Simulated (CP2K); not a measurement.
# GFN2-xTB run of C2H5NSSi (SMILES C1=N[SiH2]SC1)

What is the energy change on altering one bond length of C2H5NSSi at GFN2-xTB? 

The calculation is run with CP2K 2026.2.

2 further runs of the same task are left out: 2 set aside as unsound or not needed.

### Step 1. The structure to begin with

C2H5NSSi has 10 atoms, charge 0, and is taken as a singlet. SMILES: `C1=N[SiH2]SC1`. Geometry: relaxed at GFN2-xTB. This is one conformer, not always the lowest.

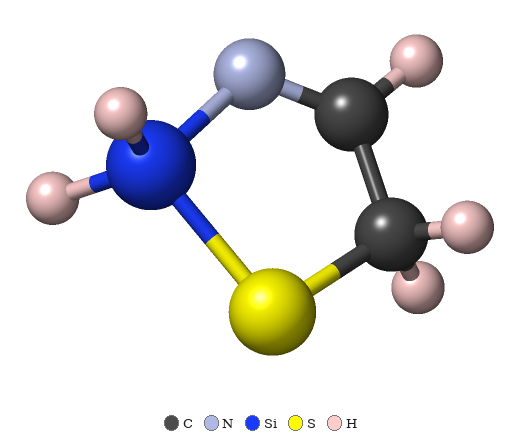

The structure, seen from a chosen angle (carbon dark grey, nitrogen light blue, silicon blue, sulfur yellow, hydrogen pink).

### Step 2. Energy and gradient at GFN2-xTB

Contents of job.inp:

```
&global
  project_name job
  run_type ENERGY_FORCE
  print_level MEDIUM
&end global

&force_eval
  method QUICKSTEP
  &dft
    charge 0
    multiplicity 1
    &qs
      method XTB
      eps_default 1.0E-10
      &xtb
        gfn_type TBLITE
        &tblite
          method GFN2
        &end tblite
        check_atomic_charges F
      &end xtb
    &end qs
    &poisson
      periodic NONE
      poisson_solver ANALYTIC
    &end poisson
    &scf
      scf_guess ATOMIC
      eps_scf 1.0E-07
      max_scf 150
      added_mos 8
      &diagonalization
        algorithm STANDARD
      &end diagonalization
      &mixing
        method DIRECT_P_MIXING
        alpha 0.4
      &end mixing
      &smear ON
        method FERMI_DIRAC
        electronic_temperature [K] 300
      &end smear
    &end scf
    &print
      &moments
        periodic F
        reference COM
        max_moment 1
      &end moments
      &mo ON
        energies T
        occupation_numbers T
        ndigits 6
        &each
          qs_scf 0
        &end each
        add_last NUMERIC
      &end mo
      &hirshfeld OFF
      &end hirshfeld
    &end print
  &end dft
  &subsys
    &cell
      abc [angstrom] 10.7 12.6 10.9
      periodic NONE
    &end cell
    &coord
      C     -0.526700     0.713540     0.748700
      N     -0.387070    -0.460770     1.167190
      Si     0.393870    -1.587740     0.103820
      S      0.720930    -0.184940    -1.509970
      C     -0.065680     1.179020    -0.592410
      H     -1.008860     1.457460     1.378070
      H      1.657260    -2.025150     0.668200
      H     -0.529210    -2.631910    -0.301160
      H      0.656010     1.990940    -0.486390
      H     -0.910560     1.549540    -1.176050
    &end coord
    &topology
      &center_coordinates
      &end center_coordinates
    &end topology
  &end subsys
  &print
    &forces ON
    &end forces
  &end print
&end force_eval
```

The run is started by

```console
$ OMP_NUM_THREADS=1 cp2k.psmp job.inp > job.out
```

Log:

```text
CP2K| version string:                                       CP2K version 2026.2
[...]
 GLOBAL| Method name                                                        CP2K
[...]
 GLOBAL| Run type                                                   ENERGY_FORCE
[...]
                             - Atoms:                                         10
[...]
                             - Spherical basis functions:                     35
[...]
 Number of electrons:                                                         28
[...]
  *** SCF run converged in    22 steps ***
[...]
  Fermi energy:                                                -0.30882262518445
[...]
 TB_DIPOLE| Moment [Debye]         -0.50666322       0.00807780       1.12416721
 TB_DIPOLE| Derivative [a.u.]       0.00000000       0.00000000       0.00000000
[...]
 ENERGY| Total FORCE_EVAL ( QS ) energy [hartree]            -14.751645157938080
 FORCES| Atomic forces [hartree/bohr]
 FORCES|   Atom     x               y               z               |f|
 FORCES|      1 -2.09056539E-05  1.39339392E-05  2.44928055E-05   3.50870139E-05
 FORCES|      2  3.47058355E-05 -9.35689616E-05 -6.12139508E-05   1.17076015E-04
 FORCES|      3  3.01235838E-05  3.42293036E-05  5.35097282E-06   4.59097858E-05
 FORCES|      4  1.70479631E-05 -4.16528937E-05 -2.80828893E-06   4.50941580E-05
 FORCES|      5 -1.78103435E-04  2.90995543E-05  7.38498032E-05   1.94990798E-04
 FORCES|      6 -1.24111300E-05  5.05830330E-05 -3.49747311E-05   6.27368408E-05
 FORCES|      7 -3.95641220E-06 -4.77869755E-05 -1.34836274E-05   4.98102041E-05
 FORCES|      8  2.78438769E-05  5.30151920E-05  3.64912340E-05   7.01249044E-05
 FORCES|      9  1.96874441E-05 -3.38386924E-05 -3.57078753E-05   5.29877809E-05
 FORCES|     10  8.59679279E-05  3.59865011E-05  8.00365799E-06   9.35391438E-05
 FORCES| Sum     1.04218934E-17  5.46641183E-17  3.20788318E-17
 FORCES| Total atomic force                                       6.42326485E-17
[...]
```

It took 0.31 s on 1 thread of Arm Neoverse V1, shared host.

### Step 3. The distorted shape at the same level

Contents of run.inp:

```
&GLOBAL
   PROJECT_NAME run
   RUN_TYPE ENERGY_FORCE
   PRINT_LEVEL MEDIUM
&END GLOBAL

&FORCE_EVAL
   METHOD Quickstep
   &DFT
      &QS
         METHOD XTB
         EPS_DEFAULT 1.0E-10
         &XTB
            GFN_TYPE TBLITE
            &TBLITE
               METHOD GFN2
            &END TBLITE
            CHECK_ATOMIC_CHARGES F
         &END XTB
      &END QS
      &POISSON
         PERIODIC NONE
         POISSON_SOLVER ANALYTIC
      &END POISSON
      &SCF
         SCF_GUESS ATOMIC
         EPS_SCF 1.0E-07
         MAX_SCF 150
         ADDED_MOS 8
         &DIAGONALIZATION
            ALGORITHM STANDARD
         &END DIAGONALIZATION
         &MIXING
            METHOD DIRECT_P_MIXING
            ALPHA 0.4
         &END MIXING
         &SMEAR ON
            METHOD FERMI_DIRAC
            ELECTRONIC_TEMPERATURE [K] 300
         &END SMEAR
      &END SCF
      &PRINT
         &MOMENTS
            PERIODIC F
            REFERENCE COM
            MAX_MOMENT 1
         &END MOMENTS
         &MO ON
            ENERGIES T
            OCCUPATION_NUMBERS T
            NDIGITS 6
            &EACH
               QS_SCF 0
            &END EACH
            ADD_LAST NUMERIC
         &END MO
         &HIRSHFELD OFF
         &END HIRSHFELD
      &END PRINT
   &END DFT
   &SUBSYS
      &CELL
         ABC 11.1 12.8 11.5
         PERIODIC NONE
      &END CELL
      &COORD
         C     -0.044539    -0.030381     0.119329
         N      0.095091    -1.204691     0.537819
         Si     0.876031    -2.331661    -0.525551
         S      1.203091    -0.928861    -2.139341
         C      0.416481     0.435099    -1.221781
         H     -1.008860     1.457460     1.378070
         H      2.139421    -2.769071     0.038829
         H     -0.047049    -3.375831    -0.930531
         H      1.138171     1.247019    -1.115761
         H     -0.428399     0.805619    -1.805421
      &END COORD
      &TOPOLOGY
         &CENTER_COORDINATES
         &END CENTER_COORDINATES
      &END TOPOLOGY
   &END SUBSYS
   &PRINT
      &FORCES ON
      &END FORCES
   &END PRINT
&END FORCE_EVAL
```

The run is started by

```console
$ OMP_NUM_THREADS=1 cp2k.psmp -i run.inp -o run.out
```

Log:

```text
CP2K| version string:                                       CP2K version 2026.2
[...]
 GLOBAL| Method name                                                        CP2K
[...]
 GLOBAL| Run type                                                   ENERGY_FORCE
[...]
                             - Atoms:                                         10
[...]
                             - Spherical basis functions:                     35
[...]
 Number of electrons:                                                         28
[...]
  *** SCF run converged in    24 steps ***
[...]
  Fermi energy:                                                -0.35169209891604
[...]
 TB_DIPOLE| Moment [Debye]          0.53753559      -1.63183022      -0.21867143
 TB_DIPOLE| Derivative [a.u.]       0.00000000       0.00000000       0.00000000
[...]
 ENERGY| Total FORCE_EVAL ( QS ) energy [hartree]            -14.623688599752377
 FORCES| Atomic forces [hartree/bohr]
 FORCES|   Atom     x               y               z               |f|
 FORCES|      1 -1.36352042E-03 -1.52883384E-02  1.26422258E-02   1.98851290E-02
 FORCES|      2 -1.08459119E-02  4.34121922E-02 -2.62902331E-03   4.48236991E-02
 FORCES|      3  2.15010959E-03 -5.12901623E-03 -1.53560586E-03   5.76956359E-03
 FORCES|      4  1.08741693E-03 -2.91030551E-03 -5.80266208E-04   3.16054784E-03
 FORCES|      5 -1.16889678E-02  1.14447501E-02  1.90296335E-02   2.50946453E-02
 FORCES|      6  2.19590223E-02 -3.33933692E-02 -2.89854743E-02   4.93707756E-02
 FORCES|      7 -2.87703440E-04  9.68057061E-04  7.59898001E-04   1.26386420E-03
 FORCES|      8 -7.93357468E-04  9.13061763E-04  5.71561988E-04   1.33782695E-03
 FORCES|      9 -2.73945408E-04 -7.91657389E-05  2.69113192E-04   3.92090820E-04
 FORCES|     10  5.68575933E-05  6.21339971E-05  4.57937113E-04   4.65617674E-04
 FORCES| Sum    -9.73342500E-17  1.44808753E-16 -1.37205785E-16
 FORCES| Total atomic force                                       2.21966120E-16
[...]
```

Wall time 0.31 s (1 thread of Arm Neoverse V1, shared host).

### Step 4. Summary of results

Level: GFN2-xTB.

| quantity | value |
| --- | --- |
| first shape: total energy | -14.75165 Eh |
| first shape: dipole moment (from atomic charges alone) | 1.23 D |
| first shape: HOMO energy | -9.99 eV |
| first shape: LUMO energy | -7.51 eV |
| first shape: HOMO–LUMO gap | 2.48 eV |
| first shape: largest force on an atom | 0.010 eV/Å |
| distorted shape: total energy | -14.62369 Eh |
| distorted shape: dipole moment (from atomic charges alone) | 1.73 D |
| distorted shape: HOMO energy | -10.34 eV |
| distorted shape: LUMO energy | -8.80 eV |
| distorted shape: HOMO–LUMO gap | 1.54 eV |
| distorted shape: largest force on an atom | 2.539 eV/Å |
| energy change with the C1–H6 bond stretched from 1.087 to 2.174 Å | 3.482 eV |

In words: One bond (distorted shape) is far stretched, which a spin-restricted single reference describes badly. With the C1–H6 bond stretched from 1.087 to 2.174 Å the energy rises by 3.48 eV (336 kJ/mol). A restricted reference can't describe the breaking bond well at this length. The dipole (first shape) comes from point charges on the atoms alone, without atomic dipoles, so it is partial. The dipole (distorted shape) comes from point charges on the atoms alone, without atomic dipoles, so it is partial.
